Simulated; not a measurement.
# AlFH4O2Si: molecular dynamics

Purpose: to follow the molecule's vibrations and see whether its bonds hold. The start is relaxed first. Runs: 100 steps of 0.5 fs under a Langevin thermostat at 1500 K; 100 steps of 0.5 fs under a Nosé-Hoover thermostat at 300 K; 100 steps of 0.25 fs under a Langevin thermostat at 2000 K.

Method: RKS CAM-B3LYP/STO-3G.

### Step 1. The starting structure

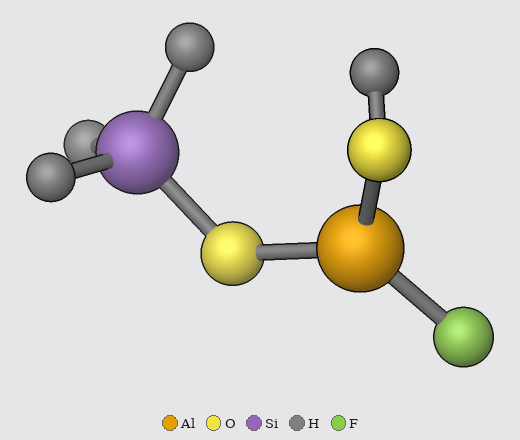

Start, viewed from a chosen angle; aluminium amber, oxygen yellow, silicon purple, hydrogen grey, fluorine green.

As a file:

```xyz
9

Al    0.0000    0.0000    0.0000
O     0.0000    0.0000    1.7800
Si   -1.3147   -0.4067    2.7436
H    -2.2390   -1.2403    1.9804
H    -0.8506   -1.1432    3.9157
H    -1.9987    0.8095    3.1733
F     1.4635    0.0000   -0.8450
O    -1.5415    0.0000   -0.8900
H    -2.0512   -0.8467   -0.6815
```

### Step 2. Preparing the start

Contents of input.yaml:

```yaml
crystal:
  periodic: [false, false, false]
  atoms:
    - { symbol: Al, position_ang: [0.0, 0.0, 0.0] }
    - { symbol: O, position_ang: [0.0, 0.0, 1.78] }
    - { symbol: Si, position_ang: [-1.3147, -0.4067, 2.7436] }
    - { symbol: H, position_ang: [-2.239, -1.2403, 1.9804] }
    - { symbol: H, position_ang: [-0.8506, -1.1432, 3.9157] }
    - { symbol: H, position_ang: [-1.9987, 0.8095, 3.1733] }
    - { symbol: F, position_ang: [1.4635, 0.0, -0.845] }
    - { symbol: O, position_ang: [-1.5415, 0.0, -0.89] }
    - { symbol: H, position_ang: [-2.0512, -0.8467, -0.6815] }
basis:
  gaussian: { orbitals: STO-3G }
hamiltonian:
  xc: cam_b3lyp
relax:
  f_tol: 0.02
  max_steps: 40
```

Launch:

```bash
$ dft run input.yaml --threads 1 --pin off --max-ram 2048MiB --backend cpu --events-out ev --progress --plain --runs-dir out
```

The program printed (excerpt; [...] marks lines left out):

```text
Warning: RAYON_NUM_THREADS=1 ignored (pool sized by the plan → 1); use --threads N
[...]
Functional definition: CAM-B3LYP
[...]
502 factors; integrals over basis functions are off by at most 2.0e-5 eV
192 factors; integrals over basis functions are off by at most 7.0e-7 eV
[...]
mean field -21082.00658418 eV, -774.7494520715 hartree, gradient 6.0e-5 eV, S^2 0.000000; 0 other end points of the search recorded, 0 dependent functions left out
[...]
reference -21082.00667098 eV, -774.7494552611 hartree; 28, 28 occupied and 9, 9 virtual orbitals, 502 factors
relax step   1: F+E_penalty+E_count = -21082.00658418 eV  Δ(F+E_penalty+E_count) = +0.000e0 eV  max|allowed force component| = 2.725e0 eV/Å  Δτ_max = 0.0000 Å  (22 SCF iters, accepted)
[...]
relax step   3: F+E_penalty+E_count = -21082.39695580 eV  Δ(F+E_penalty+E_count) = -1.141e-1 eV  max|allowed force component| = 1.964e0 eV/Å  Δτ_max = 0.1460 Å  (32 SCF iters, accepted)
[...]
relax step   5: F+E_penalty+E_count = -21082.58280025 eV  Δ(F+E_penalty+E_count) = -8.836e-3 eV  max|allowed force component| = 4.528e-1 eV/Å  Δτ_max = 0.1690 Å  (26 SCF iters, accepted)
[...]
relax step   7: F+E_penalty+E_count = -21082.59770323 eV  Δ(F+E_penalty+E_count) = -2.017e-3 eV  max|allowed force component| = 4.691e-2 eV/Å  Δτ_max = 0.0348 Å  (26 SCF iters, accepted)
[...]
relax step   9: F+E_penalty+E_count = -21082.59910622 eV  Δ(F+E_penalty+E_count) = -1.598e-4 eV  max|allowed force component| = 4.949e-3 eV/Å  Δτ_max = 0.0176 Å  (26 SCF iters, accepted)
[...]
relax step  10: F+E_penalty+E_count = -21082.59931842 eV  Δ(F+E_penalty+E_count) = -2.122e-4 eV  max|allowed force component| = 2.990e-2 eV/Å  Δτ_max = 0.0561 Å  (26 SCF iters, accepted)
[...]
502 factors; integrals over basis functions are off by at most 5.5e-5 eV
192 factors; integrals over basis functions are off by at most 6.0e-7 eV
mean field -21082.59939435 eV, -774.7712374431 hartree, gradient 2.3e-5 eV, S^2 0.000000; 0 other end points of the search recorded, 0 dependent functions left out
[...]
```

### Step 3. The log goes on: start relaxed

Output, continued (excerpt; [...] marks lines left out):

```text
reference -21082.59947986 eV, -774.7712405857 hartree; 28, 28 occupied and 9, 9 virtual orbitals, 502 factors
relax step  11: F+E_penalty+E_count = -21082.59939435 eV  Δ(F+E_penalty+E_count) = -7.593e-5 eV  max|allowed force component| = 4.157e-2 eV/Å  Δτ_max = 0.0241 Å  (24 SCF iters, accepted)
[...]
relax step  17: F+E_penalty+E_count = -21082.59986735 eV  Δ(F+E_penalty+E_count) = -4.448e-5 eV  max|allowed force component| = 8.322e-3 eV/Å  Δτ_max = 0.0208 Å  (25 SCF iters, accepted)
[...]
relax step  18: F+E_penalty+E_count = -21082.59988734 eV  Δ(F+E_penalty+E_count) = -1.999e-5 eV  max|allowed force component| = 9.071e-3 eV/Å  Δτ_max = 0.0234 Å  (24 SCF iters, accepted)
503 factors; integrals over basis functions are off by at most 5.0e-5 eV
192 factors; integrals over basis functions are off by at most 5.3e-7 eV
[...]
Total energy: -21082.59997192 eV, -774.7712586685 hartree
Atom 0 at     0.006128    -0.085647     0.010102 Å, force    -0.006599    -0.001781     0.001914 eV/Å
Atom 1 at     0.050308    -0.329208     1.664892 Å, force    -0.004122     0.000549    -0.002728 eV/Å
Atom 2 at    -1.297968    -0.507251     2.637960 Å, force     0.000562     0.004399    -0.000714 eV/Å
Atom 3 at    -2.187491    -1.546027     2.166116 Å, force     0.003609     0.000315     0.003343 eV/Å
Atom 4 at    -0.862319    -0.852013     3.966810 Å, force    -0.002126    -0.001418    -0.004745 eV/Å
Atom 5 at    -2.075854     0.709182     2.713711 Å, force     0.001917    -0.002602     0.000184 eV/Å
Atom 6 at     1.416833     0.162147    -0.747462 Å, force     0.001248    -0.000151    -0.000658 eV/Å
Atom 7 at    -1.403447    -0.091792    -0.932253 Å, force     0.001048    -0.000614     0.009071 eV/Å
Atom 8 at    -2.178390    -0.286792    -0.303376 Å, force     0.004463     0.001304    -0.005667 eV/Å
Dipole moment:    -0.204274    -0.044898     0.175301 e Å
```

It took 18 s on 1 thread of AMD EPYC 9B45 (Zen 5), shared host; peak memory 0.16 GiB.

Step by step:

```
step  energy from step 1 (eV)  largest force component (eV/Å)
   1                   0.0000                          2.7247
   2                  -0.2762                          1.9527
   3                  -0.3904                          1.9640
   4                  -0.5674                          0.4277
   5                  -0.5762                          0.4528
   6                  -0.5891                          0.0594
   7                  -0.5911                          0.0469
   8                  -0.5924                          0.0245
   9                  -0.5925                          0.0049
  10                  -0.5927                          0.0299
  11                  -0.5928                          0.0416
  12                  -0.5929                          0.0291
  13                  -0.5930                          0.0269
  14                  -0.5931                          0.0270
  15                  -0.5932                          0.0211
  16                  -0.5932                          0.0138
  17                  -0.5933                          0.0083
  18                  -0.5933                          0.0091
```

Step 1 is the start.

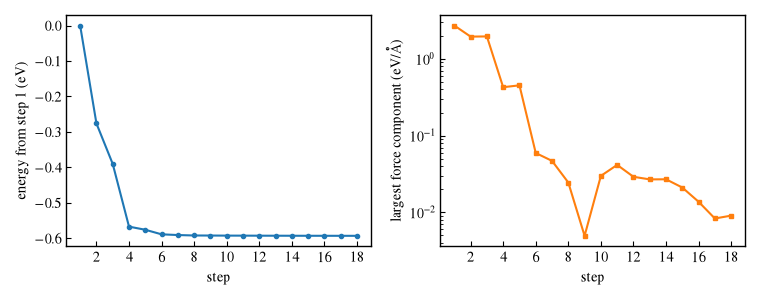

Energy and largest force along the relaxation.

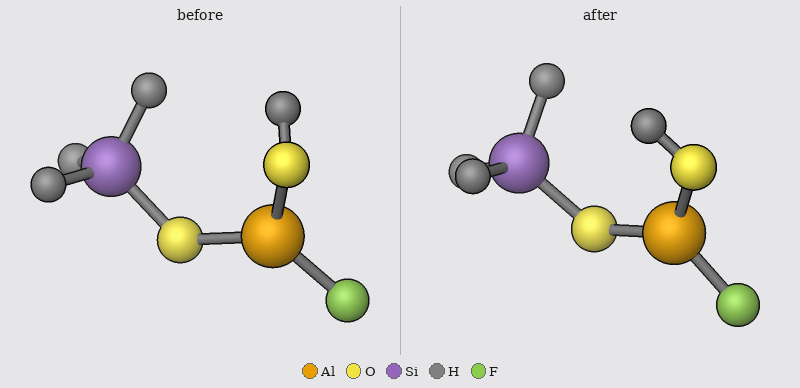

Before and after, at one scale.

After: Bond lengths: Al1–O2 1.673 Å, O2–Si3 1.672 Å, Si3–H4 1.447 Å, Si3–H5 1.440 Å, Si3–H6 1.446 Å, Al1–F7 1.620 Å, Al1–O8 1.696 Å, O8–H9 1.017 Å. Angles: Al1–O2–Si3 124.7°, O2–Al1–F7 117.5°, O2–Al1–O8 124.8°, F7–Al1–O8 117.7°, O2–Si3–H4 112.5°, O2–Si3–H5 108.6°, O2–Si3–H6 112.0°, H4–Si3–H5 108.4°, H4–Si3–H6 106.9°, H5–Si3–H6 108.4°, Al1–O8–H9 106.9°.

### Step 4. Run 1

100 steps of 0.5 fs under a Langevin thermostat at 1500 K, from the relaxed start.

Contents of input.yaml:

```yaml
crystal:
  periodic: [false, false, false]
  atoms:
    - { symbol: Al, position_ang: [0.006128, -0.085647, 0.010102] }
    - { symbol: O, position_ang: [0.050308, -0.329208, 1.664892] }
    - { symbol: Si, position_ang: [-1.297968, -0.507251, 2.63796] }
    - { symbol: H, position_ang: [-2.187491, -1.546027, 2.166116] }
    - { symbol: H, position_ang: [-0.862319, -0.852013, 3.96681] }
    - { symbol: H, position_ang: [-2.075854, 0.709182, 2.713711] }
    - { symbol: F, position_ang: [1.416833, 0.162147, -0.747462] }
    - { symbol: O, position_ang: [-1.403447, -0.091792, -0.932253] }
    - { symbol: H, position_ang: [-2.17839, -0.286792, -0.303376] }
basis:
  gaussian: { orbitals: STO-3G }
hamiltonian:
  xc: cam_b3lyp
md:
  timestep: 0.5
  n_steps: 100
  ensemble: nvt_langevin
  temperature: 1500.0
  initial_velocities: maxwell_boltzmann
  seed: 404748
  friction: 0.01
```

Launch:

```bash
$ dft run input.yaml --threads 1 --pin off --max-ram 2048MiB --backend cpu --events-out ev --progress --plain --runs-dir out
```

The program printed (excerpt; [...] marks lines left out):

```text
Warning: RAYON_NUM_THREADS=1 ignored (pool sized by the plan → 1); use --threads N
[...]
[... 1 set-up line as earlier in the session ...]
[...]
509 factors; integrals over basis functions are off by at most 2.4e-5 eV
192 factors; integrals over basis functions are off by at most 5.3e-7 eV
[...]
mean field -21082.59989544 eV, -774.7712558580 hartree, gradient 5.0e-5 eV, S^2 0.000000; 0 other end points of the search recorded, 0 dependent functions left out
[...]
reference -21082.59997991 eV, -774.7712589623 hartree; 28, 28 occupied and 9, 9 virtual orbitals, 509 factors
md step     0: t =     0.00 fs  T =  1333.3 K  F+E_penalty+E_count = -21082.59989544 eV  E_kin = 1.551120 eV  (22 SCF iters)
[...]
md step    12: t =     6.00 fs  T =   832.6 K  F+E_penalty+E_count = -21082.04838697 eV  E_kin = 0.968547 eV  (28 SCF iters)
[...]
md step    24: t =    12.00 fs  T =   687.3 K  F+E_penalty+E_count = -21082.20989762 eV  E_kin = 0.799538 eV  (27 SCF iters)
[...]
md step    36: t =    18.00 fs  T =   622.7 K  F+E_penalty+E_count = -21082.08277474 eV  E_kin = 0.724378 eV  (27 SCF iters)
[...]
md step    48: t =    24.00 fs  T =   629.6 K  F+E_penalty+E_count = -21081.74863947 eV  E_kin = 0.732469 eV  (29 SCF iters)
md step    49: t =    24.50 fs  T =   641.0 K  F+E_penalty+E_count = -21081.75073020 eV  E_kin = 0.745731 eV  (28 SCF iters)
```

### Step 5. The output, continued: dynamics from the start

The log, continued (excerpt; [...] marks lines left out):

```text
md step    50: t =    25.00 fs  T =   623.1 K  F+E_penalty+E_count = -21081.75044709 eV  E_kin = 0.724842 eV  (28 SCF iters)
[...]
md step    62: t =    31.00 fs  T =   729.0 K  F+E_penalty+E_count = -21081.71210708 eV  E_kin = 0.848110 eV  (29 SCF iters)
[...]
md step    74: t =    37.00 fs  T =   750.1 K  F+E_penalty+E_count = -21081.74861398 eV  E_kin = 0.872567 eV  (29 SCF iters)
[...]
md step    86: t =    43.00 fs  T =  1074.4 K  F+E_penalty+E_count = -21081.91275643 eV  E_kin = 1.249871 eV  (27 SCF iters)
[...]
md step    98: t =    49.00 fs  T =  1258.2 K  F+E_penalty+E_count = -21082.01216233 eV  E_kin = 1.463664 eV  (29 SCF iters)
[...]
md step    99: t =    49.50 fs  T =  1224.9 K  F+E_penalty+E_count = -21082.02944825 eV  E_kin = 1.424982 eV  (28 SCF iters)
[...]
md step   100: t =    50.00 fs  T =  1228.8 K  F+E_penalty+E_count = -21082.01919439 eV  E_kin = 1.429544 eV  (22 SCF iters)
Total energy: -21082.01927999 eV, -774.7499186337 hartree
Atom 0 at    -0.023771    -0.227779    -0.050248 Å, force    -0.911306     0.289961    -1.407302 eV/Å
Atom 1 at     0.048931    -0.815201     1.526709 Å, force    -0.373744     0.404270    -0.557683 eV/Å
Atom 2 at    -1.110903    -0.369091     2.679616 Å, force     2.829541    -0.101335    -0.649614 eV/Å
Atom 3 at    -2.271830    -1.087051     2.539350 Å, force    -2.137947    -0.591888    -0.375587 eV/Å
Atom 4 at    -0.489555    -0.857228     3.827862 Å, force     0.246276    -0.303689     1.488706 eV/Å
Atom 5 at    -1.205654     1.037895     2.829156 Å, force    -0.595938     0.684928    -0.094723 eV/Å
Atom 6 at     1.290841     0.108404    -0.944442 Å, force     0.303211    -0.124466     0.545960 eV/Å
Atom 7 at    -1.336249     0.172340    -1.114926 Å, force    -0.779998    -1.204843     0.770278 eV/Å
Atom 8 at    -2.164053    -0.470400    -1.008633 Å, force     1.419906     0.947062     0.279965 eV/Å
Dipole moment:    -0.310030    -0.119268     0.244860 e Å
```

Run time: 91 s. Hardware: 1 thread of AMD EPYC 9B45 (Zen 5), shared host; peak memory 0.13 GiB.

### Step 6. What the atoms did

One step in 8; energies are changes from step 0:

```
time (fs)  T (K)  potential energy change (meV/atom)
      0.0   1333                                 0.0
      4.0    990                                39.1
      8.0    733                                67.9
     12.0    687                                43.3
     16.0    627                                62.2
     20.0    583                                83.8
     24.0    630                                94.6
     28.0    658                                89.2
     32.0    709                               110.2
     36.0    751                                94.7
     40.0    637                               104.5
     44.0    923                                95.1
     48.0   1208                                72.7
     50.0   1229                                64.5
```

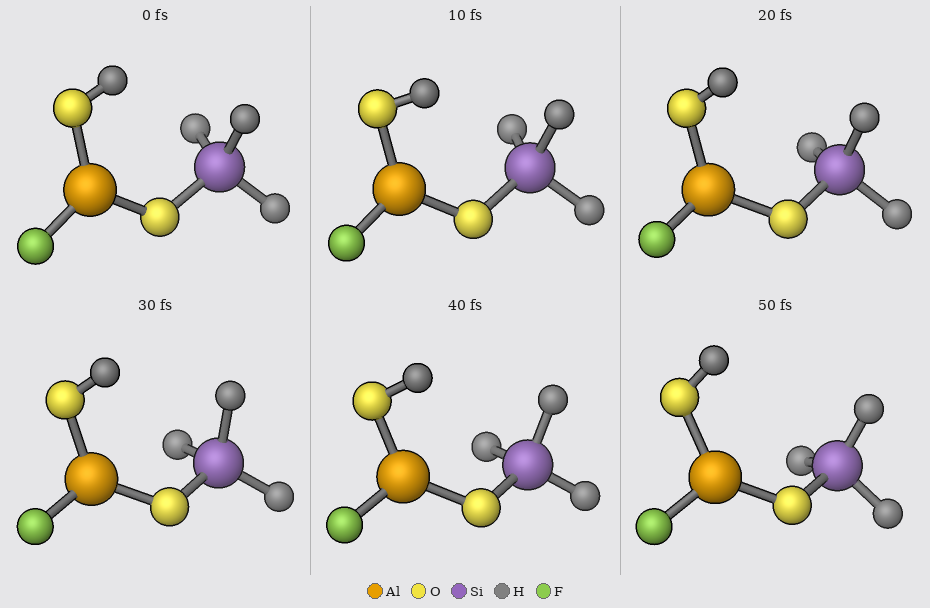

The system at six times, viewed from a free direction. Sticks join atoms within a bonding distance in each frame.

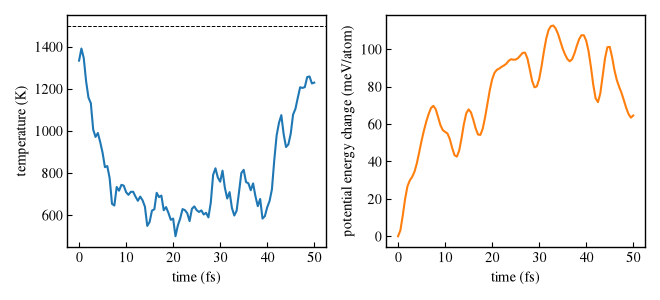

Traces against time; each panel has its own scale. The dashed line is the set temperature.

### Step 7. Snapshots as a file

Positions (Å) and forces (eV/Å):

```xyz
9
time_fs=6.0 T=833 dE=0.5515
Al   -0.020   -0.025    0.031    1.846    0.291   -1.353
O     0.082   -0.425    1.640   -1.135    0.080    1.258
Si   -1.296   -0.486    2.658   -0.577   -0.518   -0.457
H    -2.314   -1.461    2.234    0.700    0.228   -0.114
H    -0.871   -0.936    3.957    0.123    0.247    0.032
H    -2.123    0.719    2.774    0.801   -0.103   -0.049
F     1.390    0.122   -0.787   -0.385    0.101    0.514
O    -1.377   -0.019   -0.990   -1.950   -2.073    2.905
H    -1.923   -0.626   -0.225    0.578    1.747   -2.736
9
time_fs=12.5 T=668 dE=0.3829
Al   -0.030    0.038    0.032    0.581   -0.646   -0.498
O     0.096   -0.499    1.632   -1.272    0.681    0.414
Si   -1.293   -0.459    2.653    0.565    0.462    0.237
H    -2.257   -1.425    2.292   -0.543   -0.633   -0.613
H    -0.837   -0.914    3.935    0.128    0.250    0.202
H    -2.105    0.771    2.845    0.989   -0.504   -0.365
F     1.342    0.087   -0.834    0.133    0.336    0.348
O    -1.371    0.015   -1.010    0.163    0.395    0.043
H    -1.959   -0.694   -0.607   -0.743   -0.341    0.231
9
time_fs=19.0 T=610 dE=0.6376
Al   -0.021    0.074    0.035   -1.453   -1.833   -0.006
O     0.077   -0.576    1.634   -0.156    1.235   -1.185
Si   -1.266   -0.441    2.655    0.604   -1.787    0.770
H    -2.229   -1.479    2.182    0.224    1.119    0.514
H    -0.777   -0.839    3.999   -0.455    0.177   -0.897
H    -1.798    0.883    2.847   -0.338    0.078   -0.370
F     1.301    0.059   -0.881    0.745    0.463    0.118
O    -1.377    0.014   -1.042    2.280    2.390    0.049
H    -1.985   -0.723   -0.870   -1.452   -1.843    1.008
9
time_fs=25.0 T=623 dE=0.8494
Al   -0.019    0.071    0.054   -1.385   -2.134   -1.057
O     0.053   -0.632    1.611    1.010    0.700   -1.307
Si   -1.234   -0.436    2.650    1.029    1.987   -0.356
H    -2.229   -1.243    2.095   -1.612   -0.550    0.049
H    -0.841   -0.785    3.957    0.041   -0.572    0.786
H    -1.521    1.007    2.716   -0.548   -0.725   -0.004
F     1.276    0.046   -0.930    0.349    0.508    0.614
O    -1.361    0.012   -1.064    0.082   -0.041    0.473
H    -2.038   -0.771   -0.993    1.035    0.828    0.802
9
time_fs=31.0 T=729 dE=0.8878
Al   -0.039    0.023    0.058    0.857   -0.979   -2.423
O     0.047   -0.675    1.574    1.171   -0.250   -0.167
Si   -1.175   -0.421    2.644   -2.978    0.525    0.819
H    -2.463   -1.007    2.058    1.534    0.235    1.086
H    -0.947   -0.764    4.098   -0.005   -0.051   -1.727
H    -1.498    1.000    2.608    0.144   -0.176    0.346
F     1.264    0.055   -0.967   -0.351    0.376    1.418
O    -1.320    0.035   -1.077   -1.677   -1.499    0.713
H    -1.980   -0.777   -0.861    1.306    1.820   -0.065
9
time_fs=37.5 T=689 dE=0.8792
Al   -0.054   -0.050    0.018    2.604   -0.305   -0.844
O     0.079   -0.730    1.563    0.352   -0.159   -0.487
Si   -1.139   -0.411    2.645   -1.066    2.774   -0.779
H    -2.424   -0.851    2.355   -1.172   -1.382   -0.757
H    -0.967   -0.743    3.970    0.943   -0.682    1.621
H    -1.494    1.010    2.604    0.711   -0.198    0.243
F     1.253    0.068   -0.979   -0.046    0.148    1.283
O    -1.294    0.080   -1.087   -1.224    0.088   -0.131
H    -1.846   -0.709   -0.784   -1.102   -0.283   -0.149
9
time_fs=44.0 T=923 dE=0.8560
Al   -0.054   -0.128   -0.029    2.137   -0.340    0.148
O     0.073   -0.770    1.556   -0.060    0.218   -1.348
Si   -1.125   -0.387    2.648   -1.083   -1.570    3.609
H    -2.471   -1.086    2.527    1.452    0.913   -0.486
H    -0.705   -0.894    4.084   -0.392    1.034   -2.563
H    -1.310    1.048    2.710   -0.191   -0.103   -0.005
F     1.263    0.091   -0.969    0.224    0.002    0.905
O    -1.296    0.122   -1.103    0.659    2.058   -0.718
H    -1.905   -0.594   -0.899   -2.745   -2.211    0.458
9
time_fs=50.0 T=1229 dE=0.5807
Al   -0.024   -0.228   -0.050   -0.911    0.290   -1.407
O     0.049   -0.815    1.527   -0.374    0.404   -0.558
Si   -1.111   -0.369    2.680    2.829   -0.101   -0.650
H    -2.272   -1.087    2.539   -2.138   -0.592   -0.376
H    -0.490   -0.857    3.828    0.246   -0.304    1.489
H    -1.206    1.038    2.829   -0.596    0.685   -0.095
F     1.291    0.108   -0.944    0.303   -0.124    0.546
O    -1.336    0.172   -1.115   -0.780   -1.205    0.770
H    -2.164   -0.470   -1.009    1.420    0.947    0.280
```

Reading of run 1. Against a set 1500 K the second half averages 832 K, going from 623 to 1229 K over that half; 92 meV/atom has gone into potential energy, and a thermostat that acts over some 100 fs has not made it up in 50 fs. The bonds all hold.

### Step 8. Run 2

100 steps of 0.5 fs under a Nosé-Hoover thermostat at 300 K, from the relaxed start.

Changes to input.yaml since step 4:

```diff
@@ -19,6 +19,5 @@
   n_steps: 100
-  ensemble: nvt_langevin
-  temperature: 1500.0
+  ensemble: nvt_nose_hoover
+  temperature: 300.0
   initial_velocities: maxwell_boltzmann
-  seed: 404748
-  friction: 0.01
+  seed: 984067
```

Launch:

```bash
$ dft run input.yaml --threads 1 --pin off --max-ram 2048MiB --backend cpu --events-out ev --progress --plain --runs-dir out
```

The program printed (excerpt; [...] marks lines left out):

```text
Warning: RAYON_NUM_THREADS=1 ignored (pool sized by the plan → 1); use --threads N
[...]
[... 1 set-up line as earlier in the session ...]
[...]
509 factors; integrals over basis functions are off by at most 2.4e-5 eV
192 factors; integrals over basis functions are off by at most 5.3e-7 eV
[...]
mean field -21082.59989544 eV, -774.7712558580 hartree, gradient 5.0e-5 eV, S^2 0.000000; 0 other end points of the search recorded, 0 dependent functions left out
[...]
reference -21082.59997991 eV, -774.7712589623 hartree; 28, 28 occupied and 9, 9 virtual orbitals, 509 factors
md step     0: t =     0.00 fs  T =   300.0 K  F+E_penalty+E_count = -21082.59989544 eV  E_kin = 0.271446 eV  conserved = -21082.32844944 eV  (22 SCF iters)
[...]
md step    12: t =     6.00 fs  T =    95.4 K  F+E_penalty+E_count = -21082.41349619 eV  E_kin = 0.086304 eV  conserved = -21082.32729281 eV  (22 SCF iters)
[...]
md step    24: t =    12.00 fs  T =   168.0 K  F+E_penalty+E_count = -21082.47940045 eV  E_kin = 0.151996 eV  conserved = -21082.32795081 eV  (22 SCF iters)
[...]
md step    36: t =    18.00 fs  T =   180.6 K  F+E_penalty+E_count = -21082.48948170 eV  E_kin = 0.163384 eV  conserved = -21082.32813564 eV  (28 SCF iters)
[...]
md step    48: t =    24.00 fs  T =   101.6 K  F+E_penalty+E_count = -21082.41594611 eV  E_kin = 0.091905 eV  conserved = -21082.32727117 eV  (22 SCF iters)
md step    49: t =    24.50 fs  T =   116.2 K  F+E_penalty+E_count = -21082.42916393 eV  E_kin = 0.105111 eV  conserved = -21082.32740297 eV  (22 SCF iters)
```

### Step 9. The log goes on: dynamics from the start

The log, continued (excerpt; [...] marks lines left out):

```text
md step    50: t =    25.00 fs  T =   135.4 K  F+E_penalty+E_count = -21082.44661742 eV  E_kin = 0.122470 eV  conserved = -21082.32763925 eV  (23 SCF iters)
[...]
md step    62: t =    31.00 fs  T =   203.4 K  F+E_penalty+E_count = -21082.50589877 eV  E_kin = 0.184061 eV  conserved = -21082.32815017 eV  (28 SCF iters)
[...]
md step    74: t =    37.00 fs  T =    76.2 K  F+E_penalty+E_count = -21082.38762210 eV  E_kin = 0.068992 eV  conserved = -21082.32714507 eV  (22 SCF iters)
[...]
md step    86: t =    43.00 fs  T =   220.3 K  F+E_penalty+E_count = -21082.51558604 eV  E_kin = 0.199341 eV  conserved = -21082.32802132 eV  (28 SCF iters)
[...]
md step    98: t =    49.00 fs  T =   119.2 K  F+E_penalty+E_count = -21082.41885987 eV  E_kin = 0.107838 eV  conserved = -21082.32760941 eV  (29 SCF iters)
[...]
Total energy: -21082.38577187 eV, -774.7633869619 hartree
Atom 0 at     0.034179    -0.068861     0.005250 Å, force    -1.632214    -0.541228     1.327302 eV/Å
Atom 1 at     0.023022    -0.450477     1.633408 Å, force     0.165268     0.359408     0.139030 eV/Å
Atom 2 at    -1.302282    -0.473664     2.644417 Å, force    -0.449549     0.460770    -0.104209 eV/Å
Atom 3 at    -2.279236    -1.413553     2.167320 Å, force     0.035239    -0.526682     0.196853 eV/Å
Atom 4 at    -0.853615    -0.689123     3.983572 Å, force     0.135204    -0.545891     0.206402 eV/Å
Atom 5 at    -2.117657     0.712469     2.794406 Å, force     0.370944     0.327069    -0.418018 eV/Å
Atom 6 at     1.389402     0.202373    -0.755894 Å, force     1.597991     0.340389    -0.814634 eV/Å
Atom 7 at    -1.373302    -0.120688    -0.899236 Å, force    -1.691510    -0.196310     0.094839 eV/Å
Atom 8 at    -2.212560    -0.345332    -0.317453 Å, force     1.468628     0.322475    -0.627564 eV/Å
Dipole moment:    -0.116456     0.008328     0.123704 e Å
```

It took 88 s on 1 thread of AMD EPYC 9B45 (Zen 5), shared host; peak memory 0.12 GiB.

(Continued in part 2 of 2.)
